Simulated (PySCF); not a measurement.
# Geometry relaxation, with input and output: SiPH3O6

SiPH3O6, computed with PBE0-D3(BJ)/def2-SVP geometry optimisation, gas phase (PySCF 2.14.0).

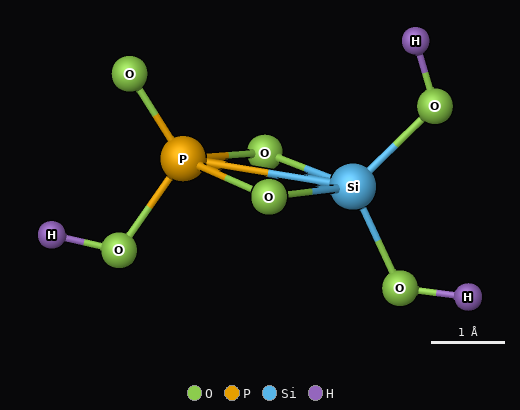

Figure 1. The structure as given in the input (ball-and-stick view, seen at a tilt). Bond lengths as drawn: H–O 0.95 to 0.97 Å, O–P 1.42 to 1.66 Å, O–Si 1.59 to 1.67 Å and P–Si 2.37 Å.

## The input
```
{"job": {"xc": "PBE0", "basis": "def2-SVP", "d3": "d3bj", "grid": 2, "kind": "geom", "shake": 0.01}, "charge": 0, "multiplicity": 1}
O     -2.305433     0.478561     1.048719
P     -1.099200    -0.225478     0.801576
O     -0.939282    -1.560059     1.612138
O      0.343095     0.583532     0.958752
Si     0.725018     0.255494    -0.635561
O      2.011201    -0.663695    -0.777553
O      0.831806     1.559104    -1.565544
O     -0.691666    -0.581559    -0.736028
H     -1.689050    -1.675331     2.196879
H      2.738633    -0.404632    -1.324124
H      0.107565     2.205564    -1.568955
```

The first line tells a small driver script what to run in PySCF; the rest is the geometry in Å.

Hardware: 1 CPU thread, shared host.

Launched with:
```bash
OMP_NUM_THREADS=1 python <driver script> task.json out
```

## Output
```
step   0  E = -1082.98775465  max force = 0.067559
step   1  E = -1082.99570529  max force = 0.011092
step   2  E = -1082.99602646  max force = 0.003835
step   3  E = -1082.99607244  max force = 0.001193
step   4  E = -1082.99608130  max force = 0.000797
step   5  E = -1082.99608657  max force = 0.000427
optimisation converged
```

## Trajectory as extended XYZ (Å, eV, eV/Å), 6 frames, from step=0 to step=5
```
11
Properties=species:S:1:pos:R:3:forces:R:3 step=0 energy=-29469.59785
O    -2.3054    0.4786    1.0487   -3.4508   2.0258   0.6866
P    -1.0992   -0.2255    0.8016    3.4740  -0.5215  -0.8370
O    -0.9393   -1.5601    1.6121    0.5563  -0.9390   0.2546
O     0.3431    0.5835    0.9587   -0.8410  -0.2855   0.5749
Si    0.7250    0.2555   -0.6356    0.3267   0.6732   0.2749
O     2.0112   -0.6637   -0.7775    0.5625  -0.8700   0.1136
O     0.8318    1.5591   -1.5655   -0.1492   0.9761  -0.6907
O    -0.6917   -0.5816   -0.7360   -1.1479  -0.8011  -0.2263
H    -1.6890   -1.6753    2.1969   -0.3298  -0.1186   0.2966
H     2.7386   -0.4046   -1.3241    0.6280   0.1949  -0.4646
H     0.1076    2.2056   -1.5690    0.3712  -0.3342   0.0174
11
Properties=species:S:1:pos:R:3:forces:R:3 step=1 energy=-29469.81419
O    -2.3756    0.4964    1.0928   -0.0746   0.0700   0.0027
P    -1.1200   -0.2127    0.8214   -0.3851  -0.5452  -0.0331
O    -0.9338   -1.5813    1.6415   -0.0069   0.1370  -0.0523
O     0.2865    0.5709    0.9659    0.5703   0.2818   0.0142
Si    0.7342    0.2347   -0.6428   -0.1166  -0.0150   0.0012
O     2.0543   -0.6839   -0.8150    0.0705  -0.1061   0.0642
O     0.8918    1.5230   -1.6244    0.1019  -0.0729   0.0205
O    -0.7369   -0.6027   -0.7283    0.0380   0.0407   0.0201
H    -1.6996   -1.7374    2.2120    0.0446   0.0468  -0.0646
H     2.7677   -0.3876   -1.3892   -0.1035   0.0311   0.0349
H     0.1938    2.1805   -1.6419   -0.1386   0.1318  -0.0079
11
Properties=species:S:1:pos:R:3:forces:R:3 step=2 energy=-29469.82293
O    -2.3754    0.4950    1.0901   -0.0160   0.0084   0.0175
P    -1.1198   -0.2163    0.8198   -0.0928  -0.1972  -0.0705
O    -0.9239   -1.5807    1.6373   -0.0015   0.0815  -0.0271
O     0.2973    0.5760    0.9645    0.1644   0.0715  -0.0380
Si    0.7321    0.2342   -0.6439   -0.0724   0.0711   0.0529
O     2.0484   -0.6917   -0.8059    0.0328  -0.0863   0.0378
O     0.8880    1.5249   -1.6237   -0.0093   0.0123  -0.0072
O    -0.7377   -0.6028   -0.7296    0.0053   0.0349   0.0381
H    -1.6904   -1.7338    2.2050   -0.0117  -0.0089   0.0125
H     2.7562   -0.3904   -1.3818   -0.0052   0.0284  -0.0215
H     0.1876    2.1853   -1.6396    0.0065  -0.0158   0.0057
11
Properties=species:S:1:pos:R:3:forces:R:3 step=3 energy=-29469.82419
O    -2.3760    0.4899    1.0918    0.0053   0.0087   0.0001
P    -1.1194   -0.2191    0.8181   -0.0130  -0.0437  -0.0286
O    -0.9209   -1.5794    1.6377    0.0087   0.0145  -0.0038
O     0.3018    0.5787    0.9627   -0.0012  -0.0091  -0.0326
Si    0.7317    0.2360   -0.6443   -0.0066   0.0614   0.0570
O     2.0468   -0.6946   -0.8036    0.0174  -0.0351   0.0046
O     0.8871    1.5266   -1.6243    0.0029  -0.0052  -0.0162
O    -0.7374   -0.6010   -0.7308   -0.0214   0.0074   0.0310
H    -1.6872   -1.7340    2.2060    0.0014  -0.0021   0.0015
H     2.7505   -0.3888   -1.3826    0.0034   0.0106  -0.0168
H     0.1854    2.1854   -1.6385    0.0032  -0.0073   0.0038
11
Properties=species:S:1:pos:R:3:forces:R:3 step=4 energy=-29469.82443
O    -2.3766    0.4891    1.0921    0.0076  -0.0060   0.0056
P    -1.1201   -0.2203    0.8182    0.0118   0.0093  -0.0284
O    -0.9175   -1.5792    1.6380   -0.0032  -0.0015   0.0064
O     0.3013    0.5796    0.9626   -0.0175  -0.0098  -0.0124
Si    0.7314    0.2374   -0.6431    0.0128   0.0315   0.0410
O     2.0461   -0.6950   -0.8034    0.0084  -0.0065  -0.0036
O     0.8869    1.5266   -1.6249    0.0059  -0.0074  -0.0143
O    -0.7379   -0.6000   -0.7300   -0.0251  -0.0072   0.0092
H    -1.6827   -1.7360    2.2071    0.0023  -0.0039   0.0024
H     2.7469   -0.3872   -1.3855   -0.0025   0.0014  -0.0078
H     0.1846    2.1847   -1.6391   -0.0005   0.0001   0.0018
11
Properties=species:S:1:pos:R:3:forces:R:3 step=5 energy=-29469.82457
O    -2.3770    0.4860    1.0949    0.0037  -0.0031   0.0029
P    -1.1201   -0.2216    0.8188    0.0039   0.0220  -0.0064
O    -0.9141   -1.5792    1.6395    0.0024  -0.0127   0.0052
O     0.3005    0.5810    0.9629   -0.0145  -0.0059  -0.0001
Si    0.7311    0.2394   -0.6415    0.0213  -0.0009   0.0108
O     2.0459   -0.6938   -0.8046   -0.0019   0.0134  -0.0009
O     0.8863    1.5263   -1.6265   -0.0002  -0.0033  -0.0060
O    -0.7384   -0.5993   -0.7288   -0.0128  -0.0086  -0.0022
H    -1.6781   -1.7386    2.2096    0.0024   0.0013  -0.0008
H     2.7426   -0.3843   -1.3911   -0.0048  -0.0046  -0.0021
H     0.1836    2.1839   -1.6411    0.0004   0.0027  -0.0002
```

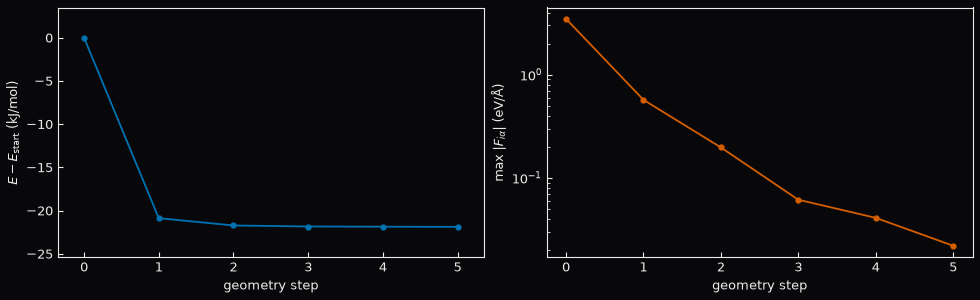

Figure 2. Progress of the relaxation, step by step (steps are counted from 0).

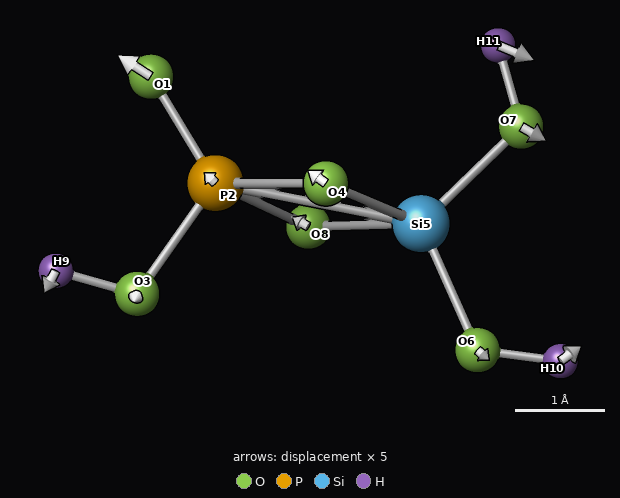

Figure 3. The starting structure with the displacements as white arrows, magnified 5 times (ball-and-stick view, seen at a tilt). The two geometries are laid on each other by the best rigid fit. The energy falls by 21.9 kJ/mol in 5 geometry steps. Largest force component: 3.5 eV/Å at the start, 0.022 eV/Å at the end. O1 moves most after the best rigid fit: 0.095 Å. Largest moves by element: O 0.095 Å, H 0.092 Å, P 0.038 Å, Si 0.012 Å. Among the contacts that change: O1–P2 1.418 → 1.469 Å, Si5–O8 1.649 → 1.694 Å, Si5–O6 1.587 → 1.621 Å, P2–Si5 2.372 → 2.403 Å. Among the angles that change: Si5–O6–H10 121.1° → 117.6°, O6–Si5–O7 111.4° → 108.5°, O4–Si5–O6 112.6° → 114.7°. (Atoms are counted from 1 in the order of the input.)

## Key numbers

```csv
quantity,value
outcome,converged
total energy,−1082.996087 hartree
dipole moment,2.40 D
point group,Cs
wall time,67 s
peak memory,0.69 GiB
```

Hardware used: one thread of Arm Neoverse V1. The machine was shared with other jobs.
